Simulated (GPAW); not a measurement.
# LiCl (honeycomb monolayer): G0W0 with GPAW, start to end

Wanted: ground state, empty states, screening and self-energy for LiCl (honeycomb monolayer).

Program: GPAW 26.7.0. Level of theory: LDA and many-body steps on it, plane waves. Results are calculated unless marked as measured.

### Step 1. Starting point

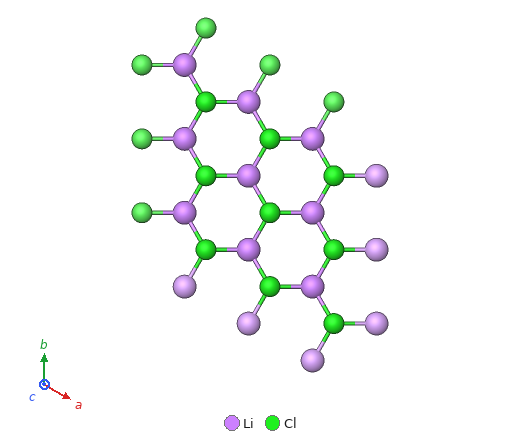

Start, viewed from above; lithium purple, chlorine green. 3×3×1 cells are drawn. Some periodic images of atoms are drawn too.

The cell holds 2 atoms: 1 Li and 1 Cl. Its edges and angles: a = 3.429 Å, b = 3.429 Å, c = 11.400 Å, α = 90.0°, β = 90.0°, γ = 120.0°. Vacuum lies along c.

The start is a generated structure, not a measured one.

### Step 2. Relaxation

This step: GPAW 26.7.0; DFT, LDA, plane waves, PAW.

Gaps follow bond lengths, so the structure is brought to rest first.

run.py

```python
import json
import numpy as np
from gpaw.mpi import world
from ase import Atoms
from ase.constraints import FixSymmetry
from ase.filters import FrechetCellFilter
from ase.optimize import BFGS
from gpaw import GPAW, PW, FermiDirac

atoms = Atoms(['Li', 'Cl'],
    cell=[[3.4285346793, 0.0000000000, 0.0000000000],
      [-1.7142673396, 2.9691981300, 0.0000000000],
      [0.0000000000, 0.0000000000, 11.4000000000]],
    scaled_positions=[[0.3333333333, 0.6666666667, 0.4824561404],
      [0.6666666667, 0.3333333333, 0.5175438596]],
    pbc=(True, True, False))
atoms.set_constraint(FixSymmetry(atoms))
atoms.calc = GPAW(mode=PW(700),
    xc='LDA',
    kpts={'size': (9, 9, 1), 'gamma': True},
    occupations=FermiDirac(0.02),
    convergence={'density': 1e-5},
    txt='relax.txt')
steps = []
opt = BFGS(FrechetCellFilter(atoms, mask=[1, 1, 0, 0, 0, 1]), logfile='bfgs.log')
opt.attach(lambda: steps.append([atoms.get_potential_energy(), atoms.cell[:], atoms.positions.copy(), atoms.get_forces()]))
converged = opt.run(fmax=0.03, steps=50)
res = {'converged': bool(converged), 'steps': steps, 'cell': atoms.cell[:], 'frac': atoms.get_scaled_positions()}

if world.rank == 0:
    with open('result.json', 'w') as f:
        json.dump(res, f, default=lambda x: x.tolist())
```

The run is started by

```
$ mpirun -n 4 gpaw python run.py
```

Output:

```text
Step     Time          Energy          fmax
BFGS:    0        -7.137095        2.140409
BFGS:    1        -7.260722        1.734735
BFGS:    2        -7.528497        0.420428
[...]
BFGS:    9        -7.611049        0.105604
BFGS:   10        -7.613219        0.006680
```

It took 39 s on 4 MPI ranks of Arm Neoverse V1, shared host; peak memory 0.99 GiB.

Relaxation path:

| step | energy less that of the first step (eV) | largest force (eV/Å) |
| --- | --- | --- |
| 1 | 0.0000 | 0.4578 |
| 2 | -0.1236 | 0.3145 |
| 3 | -0.3914 | 0.1569 |
| 4 | -0.4113 | 0.2500 |
| 5 | -0.4160 | 0.2782 |
| 6 | -0.4208 | 0.2859 |
| 7 | -0.4315 | 0.2657 |
| 8 | -0.4455 | 0.2020 |
| 9 | -0.4617 | 0.1081 |
| 10 | -0.4740 | 0.0306 |
| 11 | -0.4761 | 0.0067 |

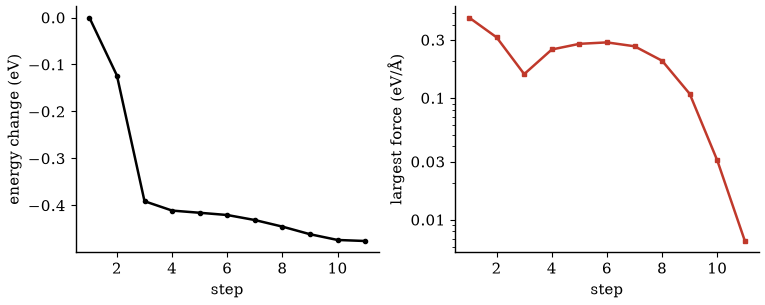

Energy and largest force along the relaxation.

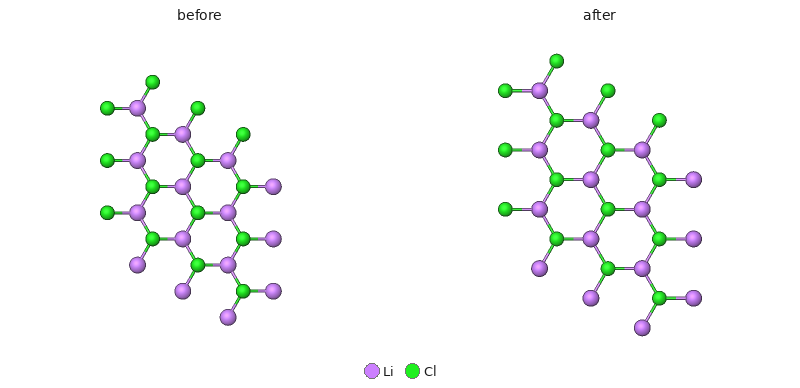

The structure before and after the relaxation, drawn at the same scale.

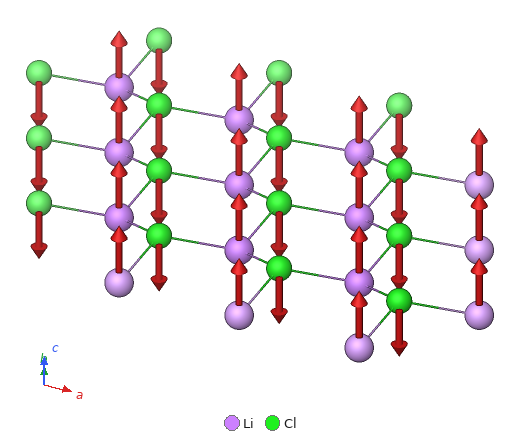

Displacements in the relaxation, exaggerated; the longest in the cell stands for 0.19 Å. 3×3×1 cells are drawn. Some periodic images of atoms are drawn too.

The atoms that moved most (Å):

| atom | dx | dy | dz | length |
| --- | --- | --- | --- | --- |
| Li1 | 0.000 | 0.000 | 0.194 | 0.194 |
| Cl2 | 0.000 | 0.000 | -0.194 | 0.194 |

The relaxed structure:

```xyz
2
Lattice="3.8890 0.0000 0.0000 -1.9445 3.3680 0.0000 0.0000 0.0000 11.4000" Properties=species:S:1:pos:R:3
Li    0.0000    2.2453    5.6938
Cl    1.9445    1.1227    5.7062
```

### Step 3. Ground state

The ground-state density comes first.

run.py

```python
import json
import numpy as np
from gpaw.mpi import world
from ase import Atoms
from gpaw import GPAW, PW, FermiDirac

atoms = Atoms(['Li', 'Cl'],
    cell=[[3.8889737249, 0.0000000000, 0.0000000000],
      [-1.9444868624, 3.3679500404, 0.0000000000],
      [0.0000000000, 0.0000000000, 11.4000000000]],
    scaled_positions=[[0.3333333333, 0.6666666667, 0.4994565618],
      [0.6666666667, 0.3333333333, 0.5005446268]],
    pbc=(True, True, False))
calc = GPAW(mode=PW(600),
    xc='LDA',
    kpts={'size': (9, 9, 1), 'gamma': True},
    occupations=FermiDirac(0.001),
    nbands=-7,
    convergence={'density': 1e-6, 'bands': -3},
    maxiter=100,
    txt='gs.txt')
atoms.calc = calc
res = {'energy': atoms.get_potential_energy()}
kpts = calc.get_ibz_k_points()
res['kpts'] = kpts
res['eigenvalues'] = [calc.get_eigenvalues(kpt=k) for k in range(len(kpts))]
res['n_electrons'] = calc.get_number_of_electrons()
calc.write('gs.gpw')

if world.rank == 0:
    with open('result.json', 'w') as f:
        json.dump(res, f, default=lambda x: x.tolist())
```

The run is started by

```
$ mpirun -n 4 gpaw python run.py
```

Output:

```text
__  _  _
 | _ |_)|_||  |
 |__||  | ||/\| - 26.7.0

Input parameters:
  mode=PW(ecut=600.0),
  convergence={'density': 1e-06, 'bands': -3},
  kpts=MonkhorstPack(size=(9, 9, 1), gamma=True),
  maxiter=100,
  nbands=-7,
  occupations=Occupations(name='fermi-dirac', width=0.001, fixmagmom=False),
  xc=XC(name='LDA')
  [... matrices ...]
Diagonalizing LCAO Hamiltonian
Converting LCAO to pw mode

        Li  Cl

Atoms  # Å, Bohr magnetons
|   | symbol |         x |        y |        z |    initial magnetic moments |
| 0 |     Li | -0.000000 | 2.245300 | 5.693805 | ( 0.0000,  0.0000,  0.0000) |
| 1 |     Cl |  1.944487 | 1.122650 | 5.706209 | ( 0.0000,  0.0000,  0.0000) |

Unit cell  # Å
| periodic |         x |        y |         z |   lengths |     angles |
|      yes |  3.888974 | 0.000000 |  0.000000 |  3.888974 |  90.000000 |
|      yes | -1.944487 | 3.367950 |  0.000000 |  3.888974 |  90.000000 |
|       no |  0.000000 | 0.000000 | 11.400000 | 11.400000 | 120.000000 |

Number of symmetries: 6
Symmetry operations  # r_c * U_cc + t_c -> r_c
|   | kind |            matrix            |
| 0 |  σ   |  1, 1, 0,  0,-1, 0,  0, 0, 1 |
| 1 |  E   |  1, 0, 0,  0, 1, 0,  0, 0, 1 |
| 2 |  C3  |  0, 1, 0, -1,-1, 0,  0, 0, 1 |
| 3 |  σ   |  0,-1, 0, -1, 0, 0,  0, 0, 1 |
| 4 |  σ   | -1, 0, 0,  1, 1, 0,  0, 0, 1 |
| 5 |  C3  | -1,-1, 0,  1, 0, 0,  0, 0, 1 |

BZ-sampling:
  Number of BZ points: 81
  Number of IBZ points: 12

  Monkhorst-Pack size: [9, 9, 1]
  Monkhorst-Pack shift: [0, 0, 0]

K-points  # in reciprocal-cell coordinates
|     |                                coordinates |     weight |
|   0 | (  0.00000000,   0.00000000,   0.00000000) | 0.01234568 |
|   1 | (  0.11111111,   0.00000000,   0.00000000) | 0.07407407 |
|   2 | (  0.22222222,  -0.11111111,   0.00000000) | 0.07407407 |
|   3 | (  0.22222222,   0.00000000,   0.00000000) | 0.07407407 |
|   4 | (  0.33333333,  -0.11111111,   0.00000000) | 0.14814815 |
|   5 | (  0.33333333,   0.00000000,   0.00000000) | 0.07407407 |
|   6 | (  0.33333333,   0.33333333,   0.00000000) | 0.02469136 |
|   7 | (  0.44444444,  -0.22222222,   0.00000000) | 0.07407407 |
|   8 | (  0.44444444,  -0.11111111,   0.00000000) | 0.14814815 |
|   9 | (  0.44444444,   0.00000000,   0.00000000) | 0.07407407 |
| ... |                                            |            |
|  11 | (  0.44444444,   0.44444444,   0.00000000) | 0.07407407 |

Plane wave coefficients: 5034
Cutoff: 600.0 eV

Spin-components: 1 (collinear spins)
Bands:           11
Projectors:      8
Spin-degeneracy: 2
Datatype:        complex128

  Storage: CPU
  Wave functions: 10_600_128 bytes (2_650_032 per core)
  Projectors: 18_309_312 bytes (4_577_328 per core)
  [... matrices ...]
Parallelization:
  kpt:    4
  domain: 1
  band:   1

Density:
  Valence electrons: 8.0
  Components: 1
  Grid points: [24 24 70]
  Charge: 0.0  # |e|

Potential:
  Grid points: [24 24 70]

species:
  Li:
    name:    Lithium
    Z:       3.0
    valence: 1
    core:    2
    charge:  0.0  # [|e|]
    compensation charges:
      type: gauss
      rc: 0.33  # [Å]
      lmax: 2
    cutoffs:
      filter: 1.91  # [Å]
      core: 2.55  # [Å]
    projectors
    | kind |    occ | energy [eV] | rcut [Å] |
    |   2s |  1.000 |      -2.874 |    1.058 |
    |   2p |  0.000 |      -1.126 |    1.058 |
    |    s |        |      24.338 |    1.058 |

    Using partial waves for Li as LCAO basis

  Cl:
    name:    Chlorine
    Z:       17.0
    valence: 7
    core:    10
    charge:  0.0  # [|e|]
    compensation charges:
      type: gauss
      rc: 0.25  # [Å]
      lmax: 2
    cutoffs:
      filter: 1.40  # [Å]
      core: 1.49  # [Å]
    projectors
    | kind |    occ | energy [eV] | rcut [Å] |
    |   3s |  2.000 |     -20.688 |    0.794 |
    |   3p |  5.000 |      -8.701 |    0.794 |
    |    s |        |       6.523 |    0.794 |
    |    p |        |      18.511 |    0.794 |
    |    d |        |       0.000 |    0.794 |

    Using partial waves for Cl as LCAO basis

Reference energy: -12718.738429  # eV

eigensolver:
  PPCG
  Converge bands: -3
  niter=2

density mixing:
  MSR1-Mixer
  Pratt-step length: 0.05
  Maximum mixing coefficient: 0.75
  Old densities: 10
  SVD Regularization: 0.005
  Good broyden scale: 1.0
  Trust region scale: 1.0
  Backstep threshold: 4.0
  History deletion threshold: 6.0
  Fourier metric: weight=20.0, sigma=0.015

occupation numbers:
  Fermi-Dirac:
    width: 0.0010  # eV

poisson solver:
  ecut: 4800.0  # eV

xc functional:
  name: None

Initialization done in: 0.785 s

convergence criteria:
- Maximum integral of absolute [dens]ity change: 1e-06 electrons / valence electron
- Maximum [total energy] change in last 3 cyles: 0.0005 eV / valence electron
- Maximum integral of absolute [eigenst]ate change: 4e-08 eV^2 / valence electron
maximum number of iterations: 100

SCF iterations
|iter     |     time |      energy | eigst |  dens |
|iter:   1|  |   -7.759656 | +1.00 |       |
|iter:   2|  |   -7.734255 | +0.31 | -1.04 |
|iter:   3|  |   -7.609499 | -0.40 | -1.07 |
|iter:   4|  |   -7.609425 | -1.53 | -1.66 |
|iter:   5|  |   -7.609646c| -1.70 | -2.19 |
|iter:   6|  |   -7.609649c| -2.85 | -2.88 |
|iter:   7|  |   -7.609649c| -4.12 | -3.75 |
|iter:   8|  |   -7.609649c| -5.42 | -4.15 |
|iter:   9|  |   -7.609649c| -6.41 | -4.82 |
|iter:  10|  |   -7.609649c| -7.15 | -5.63 |
|iter:  11|  |   -7.609649c| -7.80c| -6.30c|

Converged in 11 steps
SCF loop duration: 3.461 s (0.315 s/step)
Energy contributions relative to reference atoms: (reference = -12718.738429)
  [... matrices ...]
Energy contributions:
  Kinetic:           8.852572
  Coulomb:          -9.157687
  Zero:              0.032296
  External:          0.000000
  Xc:               -7.336828
  Entropy:          -0.000000
  Spinorbit:         0.000000
  ----------------------------
  Free energy:      -7.609649
  Extrapolated:     -7.609649

dipole moment: (-0.109831, 0.063417, -0.004939)  # |e|*Ang

Fermi level: -3.714
Eigenvalues  # (at kpt = [0.000, 0.000, 0.000])
| band index |      eig [eV] | occ [0-2] |
|          0 |       -18.070 |     2.000 |
|          1 |        -6.441 |     2.000 |
|          2 |        -6.008 |     2.000 |
|          3 |        -6.008 |     2.000 |
|          4 |         0.087 |     0.000 |
|          5 |         1.577 |     0.000 |
|          6 |         2.113 |     0.000 |
|          7 |         4.101 |     0.000 |
|          8 |         4.101 |     0.000 |
|          9 |         4.259 |     0.000 |
|         10 |         4.771 |     0.000 |

Gap: 5.941 eV
Transition (v -> c):
  (s=0, k=6, n=3, [0.33, 0.33, 0.00]) -> (s=0, k=0, n=4, [0.00, 0.00, 0.00])
Direct/indirect transitions are different
Direct gap: 6.095 eV
Transition at: (s=0, k=0, n=3, [0.00, 0.00, 0.00])
vacuum-level: 1.707  # V
# Writing to gs.gpw (mode='')
  [... matrices ...]
```

Wall time 6.1 s (4 MPI ranks); peak memory 0.75 GiB; 24 s of CPU time.

This step gave:

```
total energy               : -7.610 eV
gap                        : 5.941 eV
k of the valence top       : 0.3333, 0.3333, 0
k of the conduction bottom : 0, 0, 0
least direct gap           : 6.095 eV
```

The gap is indirect, with the least direct gap 0.15 eV higher.

### Step 4. Bands along the symmetry lines

Levels along a band path, at the cheap level, show where the edges lie and whether the meshes to come will hold them.

run.py

```python
import json
import numpy as np
from gpaw.mpi import world
from gpaw import GPAW

path = [[0.000000, 0.000000, 0.000000],
    [0.062500, 0.000000, 0.000000],
    [0.125000, 0.000000, 0.000000],
    [0.187500, 0.000000, 0.000000],
    [0.250000, 0.000000, 0.000000],
    [0.312500, 0.000000, 0.000000],
    [0.375000, 0.000000, 0.000000],
    [0.437500, 0.000000, 0.000000],
    [0.500000, 0.000000, 0.000000],
    [0.479167, 0.041667, 0.000000],
    [0.458333, 0.083333, 0.000000],
    [0.437500, 0.125000, 0.000000],
    [0.416667, 0.166667, 0.000000],
    [0.395833, 0.208333, 0.000000],
    [0.375000, 0.250000, 0.000000],
    [0.354167, 0.291667, 0.000000],
    [0.333333, 0.333333, 0.000000],
    [0.291667, 0.291667, 0.000000],
    [0.250000, 0.250000, 0.000000],
    [0.208333, 0.208333, 0.000000],
    [0.166667, 0.166667, 0.000000],
    [0.125000, 0.125000, 0.000000],
    [0.083333, 0.083333, 0.000000],
    [0.041667, 0.041667, 0.000000],
    [0.000000, 0.000000, 0.000000]]
calc = GPAW('gs.gpw').fixed_density(kpts=path,
    symmetry='off',
    nbands=14,
    convergence={'bands': 10},
    txt='bands.txt')
res = {}
kpts = calc.get_ibz_k_points()
res['kpts'] = kpts
res['eigenvalues'] = [calc.get_eigenvalues(kpt=k) for k in range(len(kpts))]
res['n_electrons'] = calc.get_number_of_electrons()

if world.rank == 0:
    with open('result.json', 'w') as f:
        json.dump(res, f, default=lambda x: x.tolist())
```

The run is started by

```
$ mpirun -n 4 gpaw python run.py
```

Output:

```text
Diagonalizing LCAO Hamiltonian
Converting LCAO to pw mode
convergence criteria:
- Maximum integral of absolute [eigenst]ate change: 4e-08 eV^2 / valence electron
maximum number of iterations: 100

SCF iterations
|iter     |     time |      energy | eigst |  dens |
|iter:   1|  |             | +1.96 |       |
|iter:   2|  |             | +0.91 |       |
|iter:   3|  |             | -0.29 |       |
[...]
|iter:   8|  |             | -5.67 |       |
|iter:   9|  |             | -6.78 |       |
|iter:  10|  |             | -7.44c|       |
SCF steps: 10
  __  _  _
 | _ |_)|_||  |
 |__||  | ||/\| - 26.7.0

Input parameters:
  mode=PW(ecut=600.0),
  convergence={'bands': 10},
  gpts=array([24, 24, 70]),
  kpts=KPoints(kpts=array([[0.      , 0.      , 0.      ],
         [0.0625  , 0.      , 0.      ],
         [0.125   , 0.      , 0.      ],
         [0.1875  , 0.      , 0.      ],
[...]
[0.479167, 0.041667, 0.      ],
         [0.458333, 0.083333, 0.      ],
[...]
[0.416667, 0.166667, 0.      ],
[...]
[0.25    , 0.25    , 0.      ],
[...]
[0.125   , 0.125   , 0.      ],
         [0.083333, 0.083333, 0.      ],
         [0.041667, 0.041667, 0.      ],
         [0.      , 0.      , 0.      ]])),
  maxiter=100,
  nbands=14,
  occupations=Occupations(name='fermi-dirac', width=0.001, fixmagmom=False),
  parallel={},
  symmetry=Symmetry(point_group=False, time_reversal=False),
  xc=XC(name='LDA')
  [... matrices ...]
timing:  # [seconds]
  Total: 0.026  # ━━━━━━━━━━━━━━━━━━━━━━━━━━━━━━━━━━━━━━━━━━━━━━━━━━━━━━━━━━━
```

Wall time 9.6 s (4 MPI ranks); peak memory 0.82 GiB.

Numbers from this step:

| Property | Result |
| --- | --- |
| gap | 5.941 eV |
| k of the valence top | 0.3333, 0.3333, 0 |
| k of the conduction bottom | 0, 0, 0 |
| least direct gap | 6.095 eV |

The gap is 5.941 eV, as in the run before at this level.

The electronic bands at the labelled points (eV, zero at the top of the highest filled band; v1 is the highest filled band, c1 the lowest empty one):

| point | v4 | v3 | v2 | v1 | c1 | c2 | c3 | c4 |
| --- | --- | --- | --- | --- | --- | --- | --- | --- |
| Γ | -12.22 | -0.59 | -0.15 | -0.15 | 5.94 | 7.43 | 7.97 | 9.96 |
| M | -12.07 | -1.47 | -0.64 | -0.07 | 7.68 | 8.26 | 9.73 | 10.33 |
| K | -12.05 | -1.48 | -0.89 | 0.00 | 8.15 | 9.65 | 9.91 | 10.22 |
| Γ | -12.22 | -0.59 | -0.15 | -0.15 | 5.94 | 7.43 | 7.97 | 9.96 |

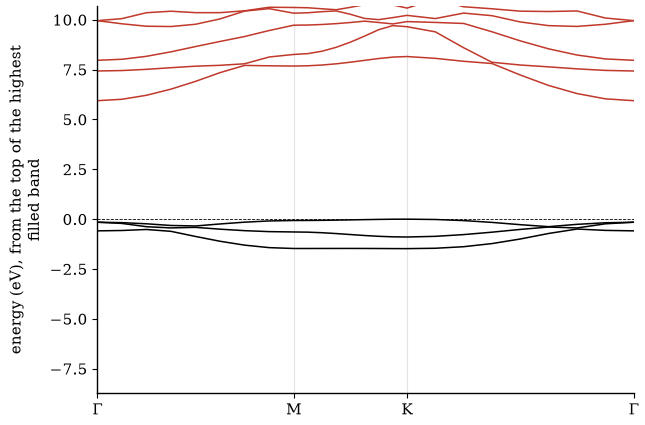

Electronic bands along the path; lines of filled and empty bands in two colours.

### Step 5. Empty states on the mesh, 9×9×1 mesh, 252 bands

The sums over transitions need many empty states on a uniform mesh; this step solves for them.

run.py

```python
import json
import numpy as np
from gpaw.mpi import world
from gpaw import GPAW

calc = GPAW('gs.gpw').fixed_density(kpts={'size': (9, 9, 1), 'gamma': True},
    nbands=294,
    convergence={'bands': 252},
    txt='nscf.txt')
calc.write('full.gpw', mode='all')
res = {}
kpts = calc.get_ibz_k_points()
res['kpts'] = kpts
res['eigenvalues'] = [calc.get_eigenvalues(kpt=k) for k in range(len(kpts))]
res['n_electrons'] = calc.get_number_of_electrons()

if world.rank == 0:
    with open('result.json', 'w') as f:
        json.dump(res, f, default=lambda x: x.tolist())
```

The run is started by

```
$ mpirun -n 4 gpaw python run.py
```

Output:

```text
Diagonalizing LCAO Hamiltonian
Converting LCAO to pw mode
convergence criteria:
- Maximum integral of absolute [eigenst]ate change: 4e-08 eV^2 / valence electron
maximum number of iterations: 100

SCF iterations
|iter     |     time |      energy | eigst |  dens |
|iter:   1|  |             | +5.14 |       |
|iter:   2|  |             | +3.94 |       |
|iter:   3|  |             | +2.81 |       |
[...]
|iter:  16|  |             | -7.03 |       |
|iter:  17|  |             | -7.33 |       |
|iter:  18|  |             | -7.67c|       |
SCF steps: 18
  __  _  _
 | _ |_)|_||  |
 |__||  | ||/\| - 26.7.0

Input parameters:
  mode=PW(ecut=600.0),
  convergence={'bands': 252},
  gpts=array([24, 24, 70]),
  kpts=MonkhorstPack(size=(9, 9, 1), gamma=True),
  maxiter=100,
  nbands=294,
  occupations=Occupations(name='fermi-dirac', width=0.001, fixmagmom=False),
  parallel={},
  xc=XC(name='LDA')
# Writing to full.gpw (mode='all')
  [... matrices ...]

timing:  # [seconds]
  Total: 0.105  # ━━━━━━━━━━━━━━━━━━━━━━━━━━━━━━━━━━━━━━━━━━━━━━━━━━━━━━━━━━━
```

Wall time 3.3 min (4 MPI ranks); peak memory 1.4 GiB.

Numbers from this step:

```
gap                                                           : 5.941 eV
k of the valence top                                          : 0.3333, 0.3333, 0
k of the conduction bottom                                    : 0, 0, 0
least direct gap                                              : 6.095 eV
k points computed                                             : 12
lowest point of the top converged band, above the valence top : 83.7919 eV
```

On this mesh the gap is 5.941 eV.

(Part 1 of 2 ends here.)

[Paths, hosts, dates, memory and timing lines, banners, echoed tables and standing remarks are left out of the program output.]

[Logs are printed without paths, hosts, clocks, repeated set-up lines and the standing remarks that a program may print on its own settings, such as how far it seeks lower states.]

[Runs of the session that timed out or met a known fault of the program may be left out.]

[Hosts, paths, dates, database ids (printed as entryN), source tags and the programs' standing remarks are cut or masked in the printed files.]
